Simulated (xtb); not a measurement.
# Run report: CH$_{4}$SZn, geometry relaxation (part 1 of 2)

CH$_{4}$SZn, computed with GFN1-xTB, ALPB solvent hexadecane (xtb 6.7.1 later snapshot).

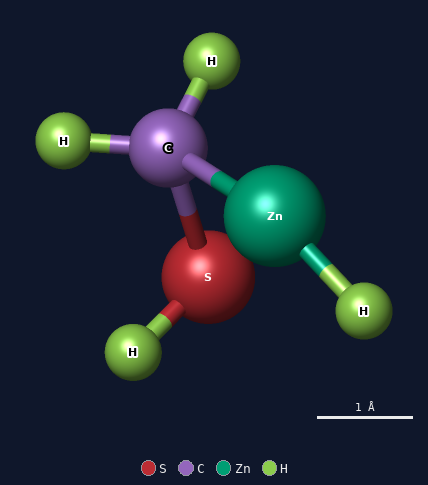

*The structure as given in the input (ball-and-stick view, seen at a tilt). Sticks mark near contacts.*

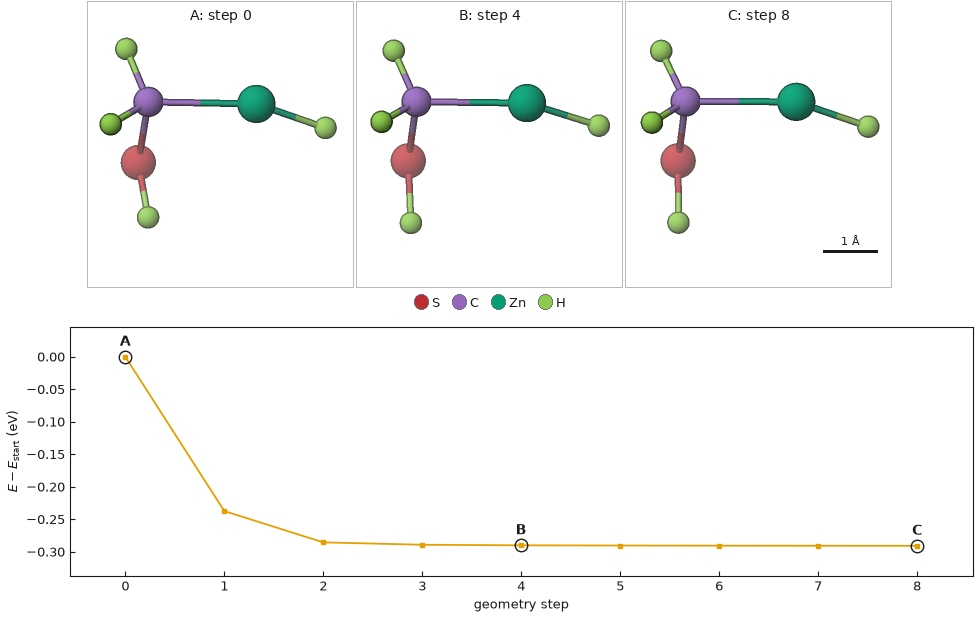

*Frames of the relaxation (ball-and-stick view, seen at a tilt) above the curves, on which the letters mark them (steps are counted from 0).*

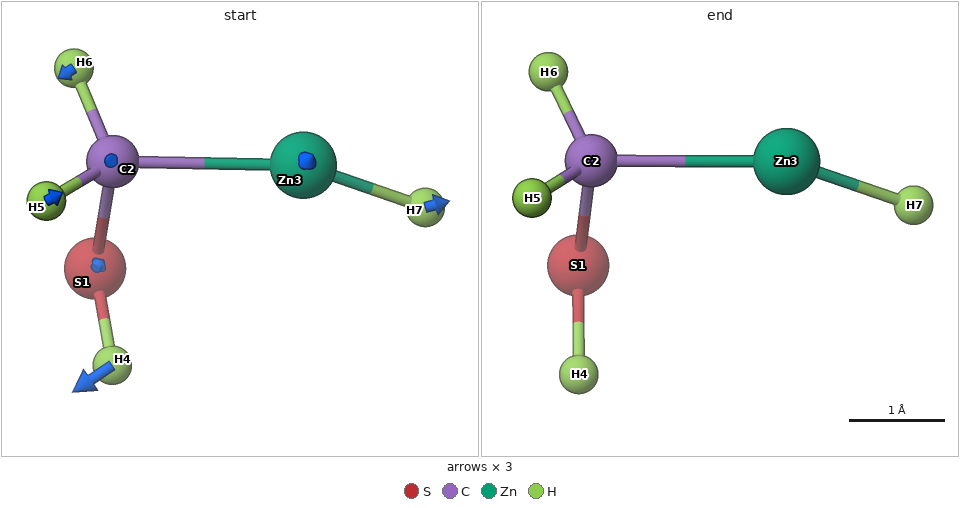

*Before (left) and after (right) the relaxation, at one scale (ball-and-stick view, seen at a tilt). The blue arrows give the displacements, magnified 3 times.*

H4 moves most after the best rigid fit: 0.17 Å. By element the largest moves are H 0.17 Å, Zn 0.08 Å, S 0.06 Å, C 0.04 Å. Distances before and after: S1–H4 1.216 → 1.328 Å, Zn3–H7 1.479 → 1.558 Å, C2–Zn3 2.005 → 2.057 Å, C2–H6 1.129 → 1.091 Å. Among the angles that change: Zn3–C2–H5 129.1° → 122.7°, S1–C2–H5 103.7° → 108.8°, C2–Zn3–H7 151.2° → 147.2°. The energy falls by 0.291 eV in 8 geometry steps. (Atoms are counted from 1 in the order of the input.)

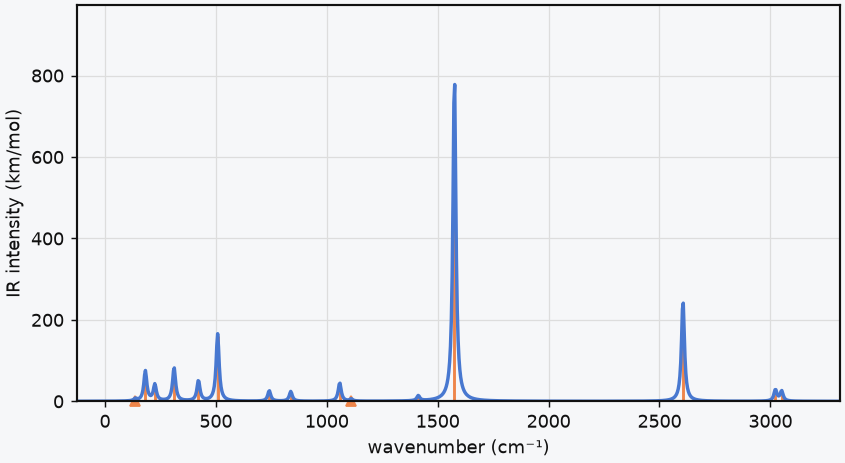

*Harmonic infrared spectrum, unscaled: sticks (degenerate modes added up, dark ones marked on the axis) with a Lorentzian envelope of 16 cm⁻¹ full width, scaled to the tallest stick.*

15 modes from 137 to 3051 cm⁻¹, none imaginary. The strongest line is at 1575 cm⁻¹ (778 km/mol). All modes, in cm⁻¹ (km/mol): 137 (5.2), 182 (72), 225 (39), 312 (80), 422 (49), 508 (161), 741 (25), 838 (23), 1058 (44), 1110 (5.0), 1413 (12.2), 1575 (778), 2606 (241), 3023 (27), 3051 (24).

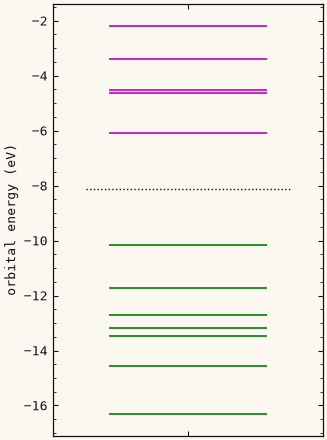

*Orbital energies near the frontier; the dotted line parts filled from empty levels, and levels within 0.02 eV of each other stand side by side.*

Highest filled −10.15 eV, lowest empty −6.10 eV, 4.05 eV apart.

The input and output of the run follow.

The input (geo.gen):
```
7 C
 S C Zn H
   1  1     -1.19341900      0.58065100     -0.64565900
   2  2     -0.05382900      0.32102600      0.78313200
   3  3      1.43667300     -0.43656900     -0.32396400
   4  4     -1.55602400     -0.57904600     -0.69601800
   5  4     -0.68667300     -0.17956500      1.53361200
   6  4      0.16887700      1.36925400      1.13760300
   7  4      2.01139200     -0.82764900     -1.62903700
```

File .CHRG:
```
0
```

File .UHF:
```
0
```

Run as:
```bash
xtb geo.gen --gfn 1 --bhess --alpb hexadecane --json --parallel 1 > geo.out 2> xtb.err
```

What the program printed:
```
* xtb version 6.7.1
   ID    Z sym.   atoms
    1   16 S      1
    2    6 C      2
    3   30 Zn     3
    4    1 H      4-7

           -------------------------------------------------
          |                Calculation Setup                |
           -------------------------------------------------

          program call               : xtb geo.gen --gfn 1 --bhess --alpb hexadecane --json --parallel 1
          coordinate file            : geo.gen
          omp threads                :                     1

molecular fragmentation (1/2 indicates fragments):
1112112
# atoms in fragment 1/2:     5     2
 fragment masses (1/2) :      111.47        2.02
CMA distance (Bohr)    :   2.159
constraining FC (au)   :  0.0500

           -------------------------------------------------
          |                 G F N 1 - x T B                 |
           -------------------------------------------------

      * Hamiltonian:
        H0-scaling (s, p, d)           1.850000    2.250000    2.000000
        zeta-weighting                 0.000000
      * Dispersion:
        s8                             2.400000
        a1                             0.630000
        a2                             5.000000
        s9                             0.000000
      * Repulsion:
        kExp                           1.500000
        rExp                           1.000000
      * Coulomb:
        alpha                          2.000000
        third order                    atomic
        anisotropic                    false
      * Halogen bond correction:
        rad-scale                      1.300000
        damping                        0.440000

      * Solvation model:               ALPB
        Solvent                        hexadecane
        Parameter file                 internal GFN1-xTB/ALPB
        Dielectric constant                1.8800E+00
        Reference state                gsolv [1 M gas/solution]
        Free energy shift                  4.2243E-03 Eh       2.6508E+00 kcal/mol
        Temperature                        2.9815E+02 K
        Density                            6.6000E-01 kg/L
        Solvent mass                       8.6180E+01 g/mol
        Interaction kernel             P16
        Born radius scaling (c1)           1.4378E+00
        Born radii integrator          GBOBC
        Born offset                        0.0000E+00 a0       0.0000E+00 AA
        H-bond correction              false
        Ion screening                  false
        Surface tension                    1.0000E-05 Eh       1.5569E+01 dyn/cm
        Grid points                               230 per atom

          ...................................................
          :                      SETUP                      :
          :.................................................:
          :  # basis functions                  26          :
          :  # atomic orbitals                  25          :
          :  # shells                           15          :
          :  # electrons                        16          :
          :  # halogen bonds                     0          :
          :  max. iterations                   250          :
          :  Hamiltonian                  GFN1-xTB          :
          :  restarted?                      false          :
          :  GBSA solvation                   true          :
          :  PC potential                    false          :
          :  electronic temp.          300.0000000     K    :
          :  accuracy                    1.0000000          :
          :  -> integral cutoff          0.2500000E+02      :
          :  -> integral neglect         0.1000000E-07      :
          :  -> SCF convergence          0.1000000E-05 Eh   :
          :  -> wf. convergence          0.2000000E-04 e    :
          :  Broyden damping             0.4000000          :
          :  net charge                          0          :
          :  unpaired electrons                  0          :
          ...................................................

 iter      E             dE          RMSdq      gap      omega  full diag
   1     -8.7526060 -0.875261E+01  0.631E+00    3.66       0.0  T
   2     -8.7913376 -0.387317E-01  0.386E+00    4.52       1.0  T
   3     -8.7917012 -0.363523E-03  0.118E+00    4.45       1.0  T
   4     -8.7922270 -0.525841E-03  0.124E-01    4.48       1.0  T
   5     -8.7922458 -0.187823E-04  0.404E-02    4.48       1.0  T
   6     -8.7922488 -0.296260E-05  0.555E-03    4.48       6.8  T
   7     -8.7922488 -0.623436E-07  0.754E-04    4.48      50.1  T
   8     -8.7922488 -0.266428E-08  0.810E-05    4.48     466.3  T
   9     -8.7922488 -0.207248E-10  0.167E-05    4.48    2257.7  T

   *** convergence criteria satisfied after 9 iterations ***

         #    Occupation            Energy/Eh            Energy/eV
      -------------------------------------------------------------
         1        2.0000           -0.8529586             -23.2102
         2        2.0000           -0.5938407             -16.1592
         3        2.0000           -0.5330904             -14.5061
         4        2.0000           -0.4977899             -13.5456
         5        2.0000           -0.4831780             -13.1479
         6        2.0000           -0.4624787             -12.5847
         7        2.0000           -0.4262902             -11.5999
         8        2.0000           -0.3738249             -10.1723 (HOMO)
         9                         -0.2090918              -5.6897 (LUMO)
        10                         -0.1695540              -4.6138
        11                         -0.1645674              -4.4781
        12                         -0.1159470              -3.1551
        13                         -0.0769950              -2.0951
       ...                                ...                  ...
        25                          0.8279829              22.5306
      -------------------------------------------------------------
                  HL-Gap            0.1647330 Eh            4.4826 eV
             Fermi-level           -0.2914584 Eh           -7.9310 eV

 SCC (total)                   0 d,  0 h,  0 min,  0.003 sec
 SCC setup                      ...        0 min,  0.000 sec (  4.792%)
 Dispersion                     ...        0 min,  0.000 sec (  0.501%)
 classical contributions        ...        0 min,  0.000 sec (  0.157%)
 integral evaluation            ...        0 min,  0.001 sec ( 23.147%)
 iterations                     ...        0 min,  0.001 sec ( 34.760%)
 molecular gradient             ...        0 min,  0.001 sec ( 34.404%)
 printout                       ...        0 min,  0.000 sec (  1.927%)

         :::::::::::::::::::::::::::::::::::::::::::::::::::::
         ::                     SUMMARY                     ::
         :::::::::::::::::::::::::::::::::::::::::::::::::::::
         :: total energy              -8.723641745499 Eh    ::
         :: w/o Gsasa/hb/shift        -8.716726610287 Eh    ::
         :: gradient norm              0.114186140928 Eh/a0 ::
         :: HOMO-LUMO gap              4.482614102652 eV    ::
         ::.................................................::
         :: SCC energy                -8.792248818790 Eh    ::
         :: -> electrostatic           0.009043118829 Eh    ::
         :: -> Gsolv                  -0.008010973983 Eh    ::
         ::    -> Gelec               -0.001095838771 Eh    ::
         ::    -> Gsasa               -0.011139474427 Eh    ::
         ::    -> Ghb                  0.000000000000 Eh    ::
         ::    -> Gshift               0.004224339215 Eh    ::
         :: repulsion energy           0.070650035909 Eh    ::
         :: dispersion energy         -0.002042962617 Eh    ::
         :: halogen bond corr.         0.000000000000 Eh    ::
         :: add. restraining           0.000000000000 Eh    ::
         :: total charge               0.000000000000 e     ::
         :::::::::::::::::::::::::::::::::::::::::::::::::::::

metadynamics with 1 initial structures loaded
           -------------------------------------------------
          |           Optimal kpush determination           |
           -------------------------------------------------
      -----------------------------------------------------------
     |                   =====================                   |
     |                        A N C O P T                        |
     |                   =====================                   |
     |               Approximate Normal Coordinate               |
     |                Rational Function Optimizer                |
      -----------------------------------------------------------
target rmsd / Å         0.100000
unbiased initial rmsd   0.092189

iter. min.        max.        rmsd       kpush
final kpush: -0.000000
           -------------------------------------------------
          |            Biased Numerical Hessian             |
           -------------------------------------------------
kpush                :  -0.00000
alpha                :   1.00000
step length          :   0.00500
SCC accuracy         :   0.30000
Hessian scale factor :   1.00000
frozen atoms in %    :   0.00000    0
RMS gradient         :   0.00044
estimated CPU  time      0.00 min

writing file <hessian>, containing the non-mass-weighted Hessian matrix in atomic units (Eₕ/Bohr²).

writing file <hessian_sph>.
```

The xtb run behind this (7 atoms in its input) took 0.14 s of wall time on one thread of Arm Neoverse V2. The host was shared, so the time is rough.
